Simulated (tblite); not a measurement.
Molecular dynamics, with input and output: C$_{5}$H$_{9}$Br

System: C$_{5}$H$_{9}$Br (5-bromo-1-pentene), SMILES C=CCCCBr.
Method: GFN2-xTB Langevin dynamics, gas phase (tblite 0.8.0).

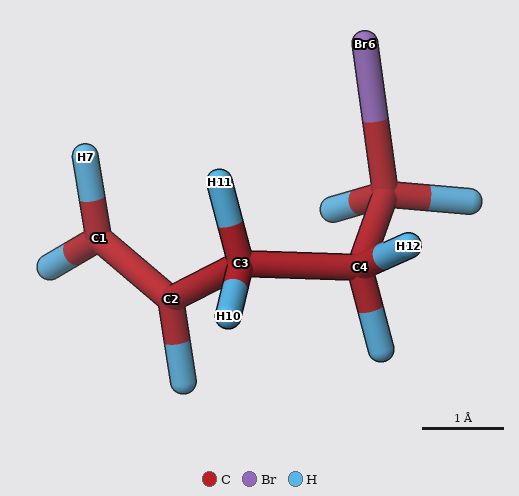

Fig. 1: The starting structure (stick view, seen at a tilt; atoms are numbered from 1 in the order of the input). Bond lengths as drawn: Br–C 1.95 Å, C–C 1.32 to 1.53 Å and C–H 1.08 to 1.09 Å.

The input:
```
{"job": {"dt": 1.5, "steps": 5000, "equilibration": 400, "friction": 0.005, "h_mass": 4.0, "temperature": 220, "xc": "GFN2-xTB", "basis": "xTB", "kind": "md"}, "charge": 0, "multiplicity": 1}
C     -2.082413     0.635980     0.383276
C     -1.346044    -0.204757    -0.318257
C     -0.210270    -1.001949     0.243082
C      1.118461    -0.638491    -0.427660
C      1.491048     0.817304    -0.218533
Br     1.841800     1.208803     1.663277
H     -1.910310     0.795872     1.435489
H     -2.890227     1.195215    -0.057936
H     -1.532796    -0.347561    -1.375996
H     -0.401342    -2.066158     0.079792
H     -0.134358    -0.833302     1.319091
H      1.911711    -1.281307    -0.039074
H      1.043141    -0.808235    -1.505855
H      2.403802     1.079453    -0.752038
H      0.680143     1.481093    -0.516306
```

The first line tells a small driver script what to run in tblite; the rest is the geometry in Å.

Run on 1 CPU thread, shared host.

Command:
```bash
OMP_NUM_THREADS=1 python <driver script> task.json out
```

Log:
```
t/fs     T/K   E - E0/eV
     0.0    242.4    -0.0000
   337.5    151.9     0.3876
   675.0    245.1     0.3317
  1012.5    203.4     0.2537
  1350.0    273.6     0.4138
  1687.5    173.4     0.2969
  2025.0    244.1     0.3504
  2362.5    215.1     0.3340
  2700.0    234.2     0.3287
  3037.5    294.6     0.3001
  3375.0    234.2     0.4203
  3712.5    139.9     0.3040
  4050.0    228.6     0.2740
  4387.5    250.2     0.4552
  4725.0    196.7     0.4087
  5062.5    232.3     0.1835
  5400.0    173.2     0.4304
  5737.5    231.8     0.2713
  6075.0    177.9     0.2635
  6412.5    147.7     0.2651
  6750.0    155.3     0.2989
  7087.5    189.5     0.3071
  7425.0    259.7     0.2824
  7762.5    209.8     0.2450
  8100.0    216.2     0.3542
```

Trajectory as extended XYZ (Å, eV, eV/Å), 7 of the 25 frames kept, from step=0 to step=5400:
```
15
Properties=species:S:1:pos:R:3:forces:R:3 step=0 time_fs=0.0 energy=-526.47420 temperature=242.4
C    -2.0824    0.6360    0.3833   -0.0020   0.0010   0.0010
C    -1.3460   -0.2048   -0.3183    0.0020  -0.0030   0.0000
C    -0.2103   -1.0019    0.2431    0.0010   0.0010   0.0000
C     1.1185   -0.6385   -0.4277    0.0000  -0.0020  -0.0010
C     1.4910    0.8173   -0.2185   -0.0020  -0.0010   0.0020
Br    1.8418    1.2088    1.6633    0.0000  -0.0010  -0.0010
H    -1.9103    0.7959    1.4355   -0.0010   0.0010  -0.0030
H    -2.8902    1.1952   -0.0579    0.0030  -0.0010   0.0020
H    -1.5328   -0.3476   -1.3760    0.0010   0.0000   0.0030
H    -0.4013   -2.0662    0.0798    0.0020   0.0020  -0.0020
H    -0.1344   -0.8333    1.3191   -0.0030   0.0020   0.0010
H     1.9117   -1.2813   -0.0391    0.0000  -0.0020  -0.0010
H     1.0431   -0.8082   -1.5059    0.0010  -0.0010  -0.0020
H     2.4038    1.0795   -0.7520    0.0020   0.0010   0.0010
H     0.6801    1.4811   -0.5163   -0.0020   0.0020  -0.0010
15
Properties=species:S:1:pos:R:3:forces:R:3 step=900 time_fs=1350.0 energy=-526.06041 temperature=273.6
C    -2.4478    0.8370   -1.3393    1.7280  -0.1490  -1.5960
C    -1.1901    0.6657   -1.7818   -2.7480  -0.0330  -1.3640
C    -0.1089    0.2278   -0.9269    0.7530   0.6830   1.2360
C     1.1226    1.1197   -1.1872   -0.0330  -1.4430  -0.5600
C     0.8322    2.5417   -0.9247   -0.5690   1.8340  -0.4590
Br    0.9817    2.8808    0.9564    0.0480   0.3670   0.6270
H    -2.5511    0.8855   -0.3063   -0.7360  -0.0960   1.3820
H    -3.2844    0.9186   -2.0045   -0.0810   0.3540   0.0990
H    -1.0026    0.6735   -2.8664    0.0030  -0.0510   0.4800
H     0.0271   -0.8309   -1.1174    0.5880  -0.1650  -0.0540
H    -0.4273    0.3262    0.1334    0.3090  -0.0410  -0.3770
H     1.9226    0.8329   -0.5089    0.3550  -0.3220  -0.3350
H     1.4203    1.0312   -2.2511    0.0490  -0.2370   0.4930
H     1.5276    3.2022   -1.4696    0.0540  -0.1430   0.4360
H    -0.1767    2.9125   -1.1983    0.2800  -0.5560  -0.0080
15
Properties=species:S:1:pos:R:3:forces:R:3 step=1800 time_fs=2700.0 energy=-526.14546 temperature=234.2
C    -3.3679    0.9453   -1.6028   -1.4480   0.3150  -0.3390
C    -2.2891    0.4810   -2.1842    0.6730  -1.0580   0.2540
C    -1.0713   -0.0276   -1.3807   -1.2600   0.0210  -0.4880
C     0.1186    0.8385   -1.6534    1.7660  -1.0260  -1.3810
C     0.0013    2.2709   -1.2587    0.3790   0.4280   0.2160
Br   -0.2296    2.5599    0.6768   -0.0810  -0.1360  -0.2710
H    -3.5561    0.9632   -0.5522    0.3660   0.1050   0.4580
H    -4.2514    1.2940   -2.1675    0.7240  -0.2220   0.1410
H    -2.3131    0.3911   -3.2750    0.5730   0.0910   0.4230
H    -0.8285   -1.0912   -1.5201   -0.1870   0.2950  -0.6470
H    -1.2710    0.0275   -0.3298   -0.5360   0.2660   0.7610
H     1.0101    0.3574   -1.1431   -0.6750   0.5980  -0.6870
H     0.2735    0.8365   -2.7981    0.1920  -0.0020   1.4790
H     0.9172    2.8076   -1.5104   -0.0080   0.0350   0.0340
H    -0.8255    2.7302   -1.7712   -0.4780   0.2900   0.0470
15
Properties=species:S:1:pos:R:3:forces:R:3 step=2700 time_fs=4050.0 energy=-526.20018 temperature=228.6
C    -3.1082    2.8108   -3.4808   -0.6570   0.4470   0.1000
C    -2.1723    1.9136   -3.6466    1.1860  -0.6160  -0.6360
C    -1.6060    1.1523   -2.4860    0.4010   0.5020  -0.1130
C    -0.2043    1.6559   -2.0814   -0.5300   0.2010  -1.6210
C    -0.1416    3.0659   -1.5826    0.6050   0.3270   0.7530
Br   -1.0165    3.2791    0.1299   -0.3230  -0.1960   0.7320
H    -3.4147    2.9394   -2.4462   -0.4470   0.3400  -0.3870
H    -3.6068    3.3688   -4.2769    0.3630  -0.2050   0.4870
H    -1.6687    1.6770   -4.6008   -0.5710   0.2530   0.3790
H    -1.4807    0.1189   -2.7969   -0.2020  -0.2250   0.2640
H    -2.2582    1.2675   -1.6373   -0.3710  -0.3130   0.3580
H     0.1917    1.0059   -1.3575    0.6220  -0.9230   0.9480
H     0.3667    1.5617   -3.0128    0.4340   0.2300   0.2180
H     0.8875    3.4237   -1.3715   -0.4500  -0.2750  -0.4820
H    -0.7006    3.7657   -2.1574   -0.0600   0.4520  -0.9980
15
Properties=species:S:1:pos:R:3:forces:R:3 step=3600 time_fs=5400.0 energy=-526.04384 temperature=173.2
C    -1.7197    2.5309   -3.9140    1.4290   0.1840   0.3170
C    -0.4991    2.7352   -4.3886   -0.2680   0.4420  -1.2470
C     0.7401    2.3631   -3.6026   -1.2020   0.6430  -1.4710
C     1.5359    3.6007   -3.2523    0.0440  -0.0740  -0.3530
C     0.7433    4.5921   -2.4096   -1.2850  -1.3750  -1.3770
Br    0.2652    3.7059   -0.7916    0.0980   0.0800   1.1560
H    -1.7582    2.2570   -2.8868   -0.4100  -0.5000   0.5410
H    -2.6366    2.6514   -4.4049   -0.7230   0.3490  -0.6510
H    -0.3274    3.1594   -5.4208   -0.1920  -0.6170   1.0970
H     1.2355    1.6611   -4.2654    0.6670  -0.0320   0.2240
H     0.3814    1.8722   -2.7392    0.0020  -0.7140   1.0490
H     2.3923    3.2983   -2.6862    0.7970  -0.1360   0.3050
H     1.8694    4.0591   -4.1803    0.0690   0.3070  -0.0600
H     1.3176    5.4739   -2.2979    0.1360   0.8850   0.5720
H    -0.2702    4.7243   -2.8563    0.8380   0.5580  -0.1020
15
Properties=species:S:1:pos:R:3:forces:R:3 step=4500 time_fs=6750.0 energy=-526.17528 temperature=155.3
C    -1.6215    2.7853   -3.7568   -0.6080   0.0400   0.6330
C    -0.7955    2.0837   -4.4699    0.6680  -0.6760  -0.1080
C     0.2941    1.2774   -3.8662    0.3110  -0.7560   0.5360
C     1.7006    1.8949   -4.0671   -0.9120  -0.5350  -1.4470
C     1.6558    3.3490   -3.7188   -0.0430   0.5120   0.4760
Br    1.4182    3.6355   -1.7598   -0.0160  -0.0860  -0.4310
H    -1.4480    2.7332   -2.7126   -0.4850   0.4870   0.8260
H    -2.4746    3.2521   -4.1864   -0.2600   0.4980   0.0970
H    -0.9232    2.0650   -5.5057    0.1340  -0.2190  -1.5490
H     0.1929    0.2264   -4.2002    0.4690   0.4710  -0.3340
H     0.1107    1.1891   -2.7856    0.1020   0.3220  -0.0240
H     2.4273    1.3354   -3.5179    0.4360  -0.1880   0.5920
H     2.0162    1.8121   -5.1407   -0.3810   0.1240   0.5890
H     2.5954    3.8348   -3.9385    0.2050   0.2180  -0.1020
H     0.8163    3.8716   -4.2070    0.3810  -0.2110   0.2470
15
Properties=species:S:1:pos:R:3:forces:R:3 step=5400 time_fs=8100.0 energy=-526.12003 temperature=216.2
C    -0.5476    0.9055   -3.2861   -1.7230  -0.0210  -1.6100
C    -0.4209    0.9547   -4.6245   -1.2440  -0.6780   0.7610
C     0.8385    1.0503   -5.3884   -0.0430   0.7050  -0.9590
C     0.8789    2.3660   -6.2264   -0.2620  -1.2040  -0.9220
C     0.6858    3.4766   -5.2486    0.8600   0.7290  -0.5760
Br    2.3354    3.7494   -4.1597   -0.5610  -0.1180  -0.0620
H     0.2153    1.0546   -2.5788    0.8890  -0.0600   0.3390
H    -1.5576    0.7668   -2.8450    0.8330   0.2030  -0.3830
H    -1.3122    0.8785   -5.2760    0.3480  -0.0710   0.5940
H     1.0320    0.1915   -6.0390   -0.2510   0.0250   0.1620
H     1.6058    1.1359   -4.6637    1.1670  -0.1360   0.5540
H     1.8369    2.4149   -6.7823   -0.4010   0.1110   0.3840
H     0.0626    2.4070   -7.0247    0.7500  -0.1570   1.0730
H     0.5852    4.4135   -5.7779   -0.2480   0.3960   0.0830
H    -0.1608    3.2391   -4.6314   -0.1130   0.2740   0.5610
```

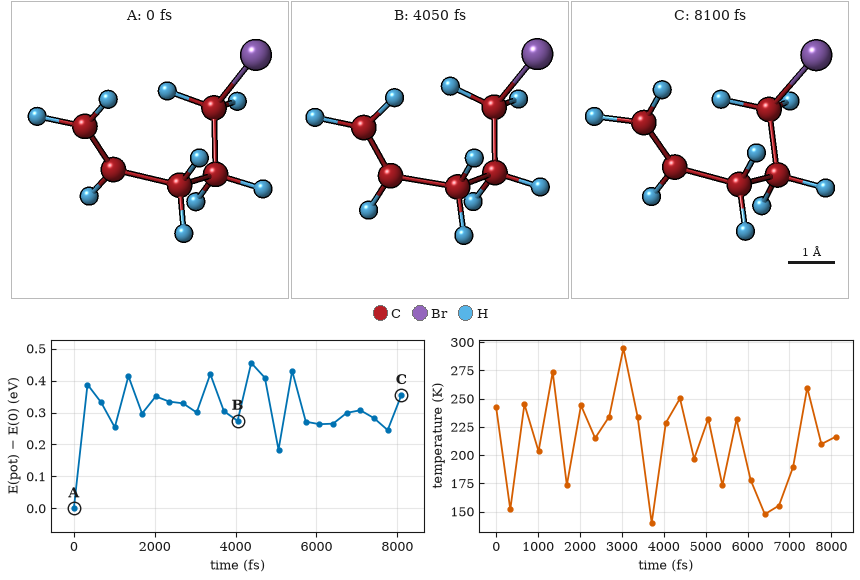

Fig. 2: Frames of the molecular dynamics (ball-and-stick, seen at a tilt) above the curves, on which the letters mark them. The trajectory kept here has 25 frames over 8100 fs. The temperature starts at 242 K, ranges from 140 to 295 K and averages 205 K over the second half. The potential energy ends 0.354 eV above its first value. After an unweighted best fit of the last frame on the first, the root-mean-square displacement is 0.13 Å, and H15 has moved furthest (0.28 Å).

Key numbers:

```csv
quantity,value
outcome,finished
mean temperature over the second half,205 K
trajectory,"25 frames kept, 8100 fs"
wall time,31 s
peak memory,0.45 GiB
```

Hardware: one thread of Arm Neoverse V1. The machine was shared with other jobs.
